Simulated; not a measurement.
**KHgS: a trial structure relaxed**

Where does KHgS go from the start given, LaSF type (P4/nmm, No. 129)?

Method: DFT PBE, scalar-relativistic, plane waves, PAW.

1 further run of the same task is left out (it didn't finish).

## 1. The structure to begin with

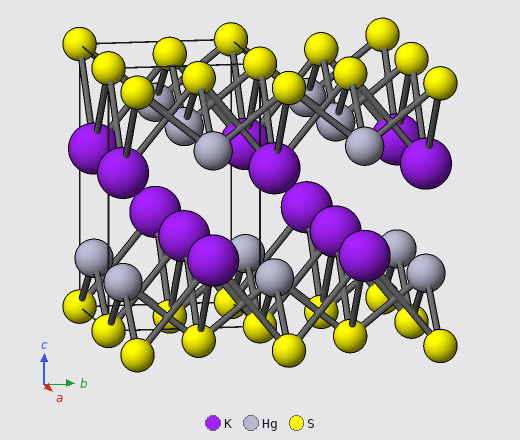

The starting structure, seen slightly off an axis (potassium purple, mercury light grey, sulfur yellow). 2×2×1 cells are drawn. Atoms on the faces are drawn again on the opposite ones.

As a file:

```cif
data_structure
_symmetry_space_group_name_H-M 'P4/nmm:1'
_symmetry_Int_Tables_number 129
_cell_length_a 4.4263
_cell_length_b 4.4263
_cell_length_c 7.6365
_cell_angle_alpha 90.000
_cell_angle_beta 90.000
_cell_angle_gamma 90.000
_cell_volume 149.61
loop_
_atom_site_label
_atom_site_type_symbol
_atom_site_symmetry_multiplicity
_atom_site_Wyckoff_symbol
_atom_site_fract_x
_atom_site_fract_y
_atom_site_fract_z
_atom_site_occupancy
K1 K 2 c 0.50000 0.00000 0.64800 1
Hg1 Hg 2 c 0.50000 0.00000 0.23050 1
S1 S 2 a 0.00000 0.00000 0.00000 1
```

## 2. A first look at the start

The input, input.yaml:

```yaml
crystal:
  lattice:
    - [4.4262790704, 0.0, 0.0]
    - [0.0, 4.4262790704, 0.0]
    - [0.0, 0.0, 7.6364763694]
  atoms:
    - { symbol: K, position: [0.5, 0.0, 0.648] }
    - { symbol: K, position: [0.0, 0.5, 0.352] }
    - { symbol: Hg, position: [0.5, 0.0, 0.2305] }
    - { symbol: Hg, position: [0.0, 0.5, 0.7695] }
    - { symbol: S, position: [0.0, 0.0, 0.0] }
    - { symbol: S, position: [0.5, 0.5, 0.0] }
basis:
  ecutwfc: 420
kpoints:
  mp_grid: { grid: [4, 4, 4] }
hamiltonian:
  xc: pbe
scf:
  occupations: { method: gaussian, width: 0.1 }
  lower_state_search: "off"
output:
  forces: true
  stress: true
  eigenvalues: true
```

On the command line:

```bash
dft run input.yaml --threads 1 --pin off --max-ram 2560MiB --backend cpu --events-out ev --progress --plain --runs-dir out
```

What it wrote, cut to the lines that bear on the results:

```text
[...]
SCF converged after 8 iterations
Free energy (F): -32507.180027 eV
[...]
E sigma→0 (E₀):  -32507.161856 eV
Entropy (-TS):   -0.036341 eV (-6.057 meV/atom)
Fermi energy:    8.255829 eV
[...]
--- Forces (eV/Å), atoms counted from 1 ---
  atom   1  K      0.00000000     0.00000000     0.73884802
  atom   2  K      0.00000000     0.00000000    -0.73884802
  atom   3  Hg     0.00000000     0.00000000     0.11099816
  atom   4  Hg     0.00000000     0.00000000    -0.11099816
  atom   5  S      0.00000000     0.00000000     0.00000000
  atom   6  S      0.00000000     0.00000000     0.00000000
[...]
--- Stress (GPa, compression-positive) ---
        6.028575       0.000000       0.000000
        0.000000       6.028575       0.000000
        0.000000       0.000000       5.750370
  P = ⅓ Tr σ = 5.9358 GPa (59.358 kbar)
--- Band table (eV; the first three rows and the last of 18) ---
[...]
```

Run time: 7.7 s. Hardware: 1 thread of Arm Neoverse V1, shared host; peak memory 0.41 GiB.

The probe gives pressure 5.9 GPa, largest force 0.74 eV/Å, gap on this mesh none (metal). Stress or forces are large, so a loose relaxation on a coarse mesh comes first.

(Continued in part 2 of 3.)
